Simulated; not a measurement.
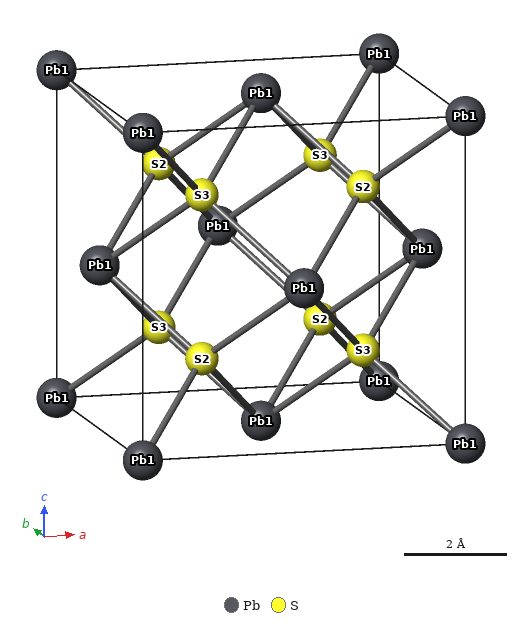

**Figure 1.** The structure (ball-and-stick view of the cell 4 times as large as that of the calculation, set on its symmetry axes, seen slightly off an axis; atoms are numbered from 1 in the order of the input). An atom can appear more than once, as a periodic image. Near neighbours in the periodic cell (some may lie outside the picture): Pb has 8 S at 2.84 Å; S has 4 Pb at 2.84 Å.

## Single-point calculation, with input and output: PbS2

- system: PbS2 (Fm-3m, 3 atoms in the cell)
- method: DFT PBEsol, scalar-relativistic, plane waves, PAW, no spin polarisation

Figures and captions count atoms from 1; the log counts them from 0 in places.

Input:
```yaml
crystal:
  lattice:
    - [0.0, 3.2789632174, 3.2789632174]
    - [3.2789632174, 0.0, 3.2789632174]
    - [3.2789632174, 3.2789632174, 0.0]
  atoms:
    - { symbol: Pb, position: [0.0, 0.0, 0.0] }
    - { symbol: S, position: [0.25, 0.25, 0.25] }
    - { symbol: S, position: [0.75, 0.75, 0.75] }
basis:
  ecutwfc: 420
kpoints:
  mp_grid: { grid: [4, 4, 4] }
hamiltonian:
  xc: pbesol
scf:
  occupations: { method: gaussian, width: 0.05 }
output:
  forces: true
  stress: true
  eigenvalues: true
```

Run as:
```bash
dft run input.yaml --threads 1 --pin off --max-ram 1228MiB --backend cpu --events-out ev --progress --plain --runs-dir out
```

What the program printed:
```
Engine: dft, aarch64-unknown-linux-gnu
Pseudopotentials: kind: paw
Pseudopotential: Pb, paw, valence charge 14, recommended cutoff 420 eV (normal), Pb.paw
Pseudopotential: S, paw, valence charge 6, recommended cutoff 420 eV (normal), S.paw
Functional definition: PBEsol
  exchange = pbesol_x
  correlation = pbesol_c
Crystal: 3 atoms, lattice volume = 70.508 Å³
Basis set: ecut = 420 eV, 1411 PW (Γ), exchange–correlation on 64×64×64 points (8 copies of the dense FFT grid, shifted against one another)
Bands: 17, of which v1, the nominal top of the filled ones, is band 13 counted from 1 (12 counted from 0)
Symmetry: 48 space group operations
Space group: Fm-3m (ITA 225), of the structure as read, at distance tolerance 4.1e-5 Å
k-points: 8 of 64
Non-local potential: Pb, projectors of the file, l = 0: 2, l = 1: 2, l = 2: 2, l = 3: 2
Non-local potential: S, projectors of the file, l = 0: 2, l = 1: 2, l = 2: 2
PAW form: soft (Blöchl's): semilocal exchange-correlation on the pseudo side does not see the compensation charge
PAW frozen core: Pb, regenerated for the run's functional, and the local potential with it (the file was generated under x = pbe(κ = 0.804, μ = 0.2195149727645171), c = pbe(β = 0.06672455060314922))
PAW frozen core: S, regenerated for the run's functional, and the local potential with it (the file was generated under x = pbe(κ = 0.804, μ = 0.2195149727645171), c = pbe(β = 0.06672455060314922))
PAW one-centre angular grid: Pb, 590 points (default); XC on 64 Gauss nodes
PAW one-centre angular grid: S, 110 points (default); XC on 64 Gauss nodes
Initial density: superposition of atomic densities (neutral atoms: chi_scale 0, normalization atom), corrected by the library's trained network
Initial wavefunctions: pseudopotential atomic-orbital guess
Functional: x = pbesol(κ = 0.804, μ = 0.12345679012345678), c = pbesol(β = 0.046)
SCF iter   1: F=—  HF=-13523.916433 eV  |F-HF|=—  |Δ(HF+E_count)|=         —  Δρ=5.78e-3  dr2=3.17e-2  ethr=1.77e-3  ⟨swp⟩=6.6  Hψ=797  notcnv=0
preconditioner: auto → LDOS  [metal: Δε(μ)=0.030 eV  Ē_g=13.216 eV  σ=0.050 eV  W_gap=0.32  n_scr=14 (ndim 8)  ℏωp=22.5 eV  f_vac=0.042  D(μ)=11.71/eV (n_scr^D=180)  β→1.0]
SCF iter   2: F=—  HF=-13523.909760 eV  |F-HF|=—  |Δ(HF+E_count)|=   6.67e-3  Δρ=3.17e-3  dr2=1.48e-2  ethr=1.22e-4  ⟨swp⟩=2.1  Hψ=233  notcnv=0
SCF iter   3: F=—  HF=-13523.907652 eV  |F-HF|=—  |Δ(HF+E_count)|=   2.11e-3  Δρ=2.39e-3  dr2=5.95e-3  ethr=5.71e-5  ⟨swp⟩=1.5  Hψ=139  notcnv=0  defer=1
SCF iter   4: F=—  HF=-13523.906671 eV  |F-HF|=—  |Δ(HF+E_count)|=   9.81e-4  Δρ=9.18e-4  dr2=1.47e-3  ethr=2.29e-5  ⟨swp⟩=2.1  Hψ=174  notcnv=0  defer=1
SCF iter   5: F=—  HF=-13523.906142 eV  |F-HF|=—  |Δ(HF+E_count)|=   5.30e-4  Δρ=3.92e-4  dr2=1.16e-4  ethr=5.64e-6  ⟨swp⟩=2.1  Hψ=224  notcnv=0  defer=1
SCF iter   6: F=—  HF=-13523.906169 eV  |F-HF|=—  |Δ(HF+E_count)|=   2.68e-5  Δρ=8.44e-5  dr2=1.12e-5  ethr=4.47e-7  ⟨swp⟩=2.5  Hψ=214  notcnv=0  defer=1
SCF iter   7: F=—  HF=-13523.906152 eV  |F-HF|=—  |Δ(HF+E_count)|=   1.70e-5  Δρ=2.95e-5  dr2=1.11e-6  ethr=4.31e-8  ⟨swp⟩=2.0  Hψ=227  notcnv=0  defer=1
SCF iter   8: F=-13523.906153 eV  HF=-13523.906153 eV  |F-HF|=6.10e-8  |Δ(HF+E_count)|=   1.13e-6  Δρ=5.79e-6  dr2=2.55e-8  ethr=3.85e-10  ⟨swp⟩=5.4  Hψ=772  notcnv=0
SCF 1 converged in 8 iterations: F = -13523.906153 eV  dr2 = 2.55e-8
  greatest PAW one-centre occupation: 0.981 electrons in one spin orbital (limit 2), on the Pb atom at site 0 (counted from 0), in its partial waves of l = 2
```

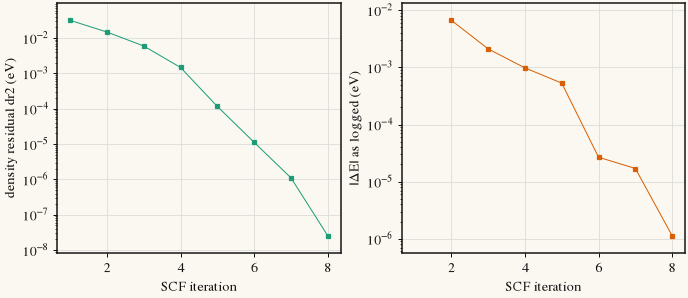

**Figure 2.** Convergence of the self-consistent field: density residual dr2 and size of the energy change against the SCF iteration. The residual falls at every step.

```
SCF converged after 8 iterations
Free energy (F): -13523.906153 eV
Harris-Foulkes:  -13523.906153 eV  (|F-HF|=6.10e-8)
Internal energy: -13523.890358 eV  (E = F + TS)
E sigma→0 (E₀):  -13523.898255 eV
Entropy (-TS):   -0.015795 eV (-5.265 meV/atom)
Fermi energy:    7.219115 eV
--- Per-component energies (eV) ---
  E_band       = -58.480725
  E_kinetic    = 500.516942
  E_local      = -1422.742527  (includes V_loc(G=0)·N_el)
  E_nonlocal   = 411.568381
  E_hartree    = 552.541500
  E_xc         = -409.197817
  E_vxc        = -304.876809  (∫ρ·V_xc dr)
  E_paw        = -11425.784138  (= ΣΔE_a)
  E_vpaw       = -348.032524  (= ΣTr[D̂ρ^β])
  E_aug_tail   = 0.000052  (compensation charges beyond the density's cutoff)
  E_ewald      = -1730.978766
  E_core_change = 0.186015  (= ΣΔE_core)
  E_smearing   = -0.015795  (= −TS)
  E_closure    = -0.000000  (closes the sum)
  Σ components = -13523.906153   (vs F -13523.906153, Δ=0.00e0)
--- Forces (eV/Å), atoms counted from 1 ---
  atom   1  Pb     0.00000000    -0.00000000    -0.00000000
  atom   2  S     -0.00000000    -0.00000000     0.00000000
  atom   3  S     -0.00000000     0.00000000     0.00000000
  max |Σ_I F_I| component: 1.67e-16 eV/Å
--- Stress (GPa, compression-positive) ---
        2.225356      -0.000000       0.000000
       -0.000000       2.225356       0.000000
        0.000000      -0.000000       2.225356
  P = ⅓ Tr σ = 2.2254 GPa (22.254 kbar)
--- Band table (eV; the first three rows and the last of 8) ---
  k-point 0: bands = ["-9.0233", "-9.0233", "-9.0233", "-8.9427", "-8.9427", "-6.6913", "-3.4295", "2.7948", "4.7605", "4.7605", "4.7605", "5.9874", "5.9874", "5.9874", "9.7634", "9.7634", "9.7634"]
  k-point 1: bands = ["-9.0627", "-9.0121", "-9.0121", "-8.9416", "-8.9416", "-6.2096", "-3.7192", "1.1445", "4.4609", "4.4609", "4.4732", "5.7474", "5.7474", "7.5692", "10.7130", "10.7130", "11.0700"]
  k-point 2: bands = ["-9.1075", "-9.0037", "-9.0037", "-8.9376", "-8.9376", "-4.9675", "-4.8509", "0.1530", "4.2393", "4.2393", "4.4666", "5.4746", "5.4746", "8.1787", "12.1493", "12.1493", "13.5021"]
  k-point 7: bands = ["-9.0670", "-9.0670", "-8.9765", "-8.9506", "-8.9360", "-4.5498", "-4.5498", "-1.4245", "2.4405", "4.6673", "4.6673", "6.9330", "7.5103", "7.6634", "11.6565", "12.7787", "12.7787"]
```

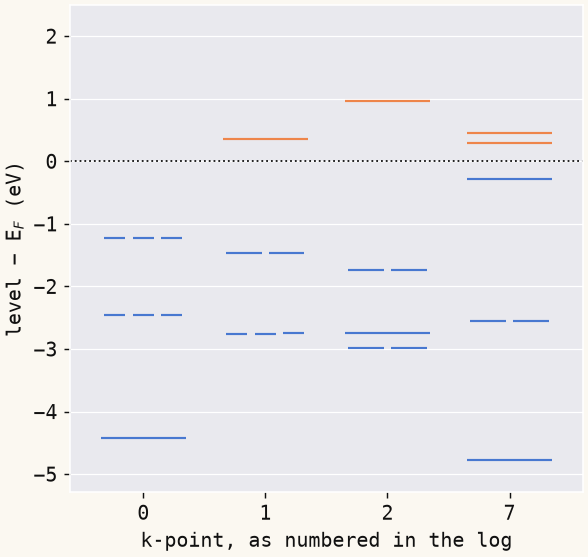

**Figure 3.** Kohn–Sham levels near the Fermi level (dotted) at the few k-points that the log prints; levels within 0.02 eV of each other stand side by side. The system is metallic on the full mesh.

Results in brief:

| quantity | value |
| --- | --- |
| outcome | converged |
| space group (tolerance 0.01 Å) | Fm-3m (225) |
| electrons treated | 26 |
| free energy | −13523.9062 eV |
| Fermi energy | 7.219 eV |
| gap on the k-point mesh | none (metallic) |
| pressure | 2.23 GPa |
| largest force (length of the vector) | under 0.001 eV/Å |
| hardware | 1 thread of Arm Neoverse N1, 54 GiB of memory available, shared host |
| wall time | 2.2 s |
| peak memory | 0.29 GiB |

Spin–orbit coupling is left out, which matters for Pb.
